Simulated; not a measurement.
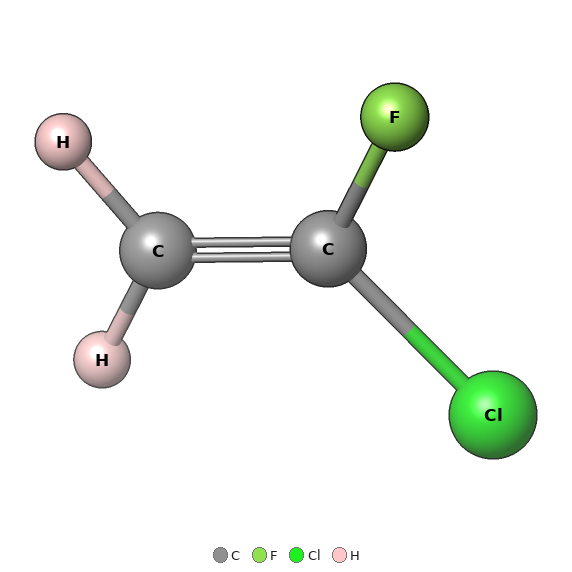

(Drawn from a calculation with the program.)

Orthographic view. Atoms fade into the background with distance from the viewer. Geometry: atoms displaced at random (about 0.04 Å) from a stationary point of PBE0-D4.

Write the InChI string.

InChI=1S/C2H2ClF/c1-2(3)4/h1H2

The PBE-D4/def2-TZVPP run behind this (6 atoms in its input) took 3 s of wall time on 2 threads (processor not recorded). The program was a development build.
